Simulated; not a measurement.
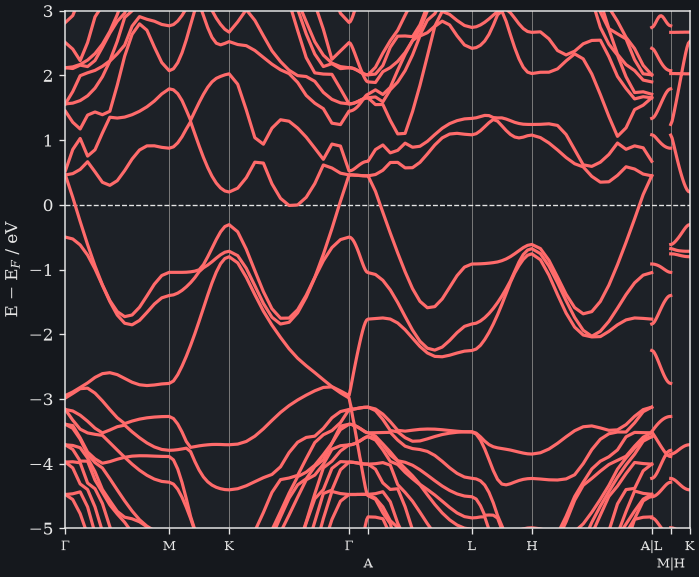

Band structure of Ta₃Al₂N₅, space group P-6m2, 10 atoms in the cell. Level of theory: DFT PBE, scalar-relativistic, plane waves, PAW, no spin polarisation, 12×12×4 k mesh, 420 eV cutoff, Gaussian smearing of 0.1 eV. Energies are counted from the Fermi level.

A metal: bands cross the Fermi level along this path. Bands cross the Fermi level on Γ–M, K–Γ, A–L and H–A, and not on M–K, Γ–A, L–H, L–M and H–K. At A the nearest levels lie 1.05 eV below and 0.45 eV above the Fermi level.

The structure is an invented one, so it need not be a known or stable phase. Spin-orbit coupling is left out, which matters for Ta.

Time and hardware: a run of the PBE single point behind this needed 6.4 min (wall time) on one thread of Arm Neoverse N1. Shared host; development build.
